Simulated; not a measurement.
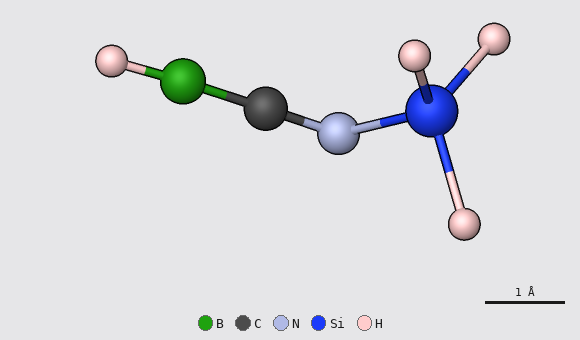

This is the input geometry for a relaxation of CH₄BNSi. A ball-and-stick model, seen from a free direction.



Level of theory: RKS PBE-D4/def2-SVP.

Input
```yaml
crystal:
  periodic: [false, false, false]
  atoms:
    - {symbol: B, position_ang: [-0.004845, 1.910368, -0.547060]}
    - {symbol: C, position_ang: [-0.134276, 0.758319, -0.708262]}
    - {symbol: N, position_ang: [-0.254533, -0.261357, -0.871507]}
    - {symbol: Si, position_ang: [0.029132, -1.130388, 0.421076]}
    - {symbol: H, position_ang: [0.080190, 2.877010, -0.499546]}
    - {symbol: H, position_ang: [0.455260, -0.494624, 1.819408]}
    - {symbol: H, position_ang: [-1.348332, -1.734496, 0.534485]}
    - {symbol: H, position_ang: [1.177404, -1.924834, -0.148595]}
basis:
  gaussian: {orbitals: def2-SVP}
hamiltonian: {xc: pbe, dispersion: d4}
relax: {f_tol: 0.03, max_steps: 250}
```

Command:
```bash
dft run in.yaml --threads 2 --pin off --events-out ev --progress --plain --max-ram 4352MiB
```

### Where does the relaxation end?

Over 9 geometry steps the energy falls by 164.4 kcal/mol. Largest force component: 28 eV/Å at the start, 0.0084 eV/Å at the end. The largest move after the best rigid fit is that of H5, 0.78 Å. By element the largest moves are H 0.78 Å, B 0.52 Å, Si 0.32 Å, C 0.26 Å, N 0.10 Å. Among the contacts that change: C2–Si4 2.207 → 2.747 Å, B1–C2 1.170 → 1.407 Å, B1–H5 0.972 → 1.190 Å, C2–N3 1.040 → 1.247 Å. Among the angles between lasting bonds that change: C2–N3–Si4 112.9° → 128.8°, H7–Si4–H8 120.8° → 109.5°, N3–Si4–H6 123.0° → 113.9°.

Final geometry:

```xyz
8

B    -0.0053    2.4136   -0.6891
C    -0.1216    1.0124   -0.7307
N    -0.2288   -0.2294   -0.7826
Si    0.0317   -1.4318    0.5143
H     0.0556    3.5979   -0.7925
H     0.4342   -0.8265    1.8346
H    -1.2628   -2.1795    0.6421
H     1.0972   -2.3567    0.0039
```

The end point in the same view:

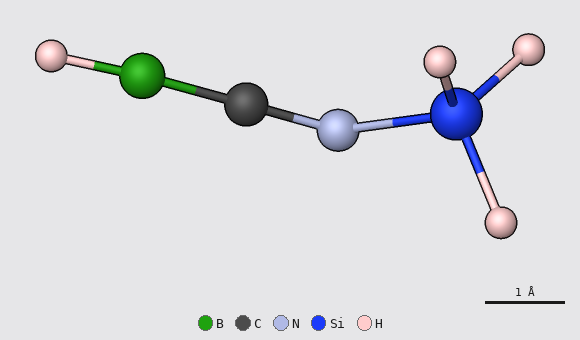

The run behind this (8 atoms in its input) took 17 s of wall time on 2 threads of Arm Neoverse V1. The host was shared, and the program was a development build.
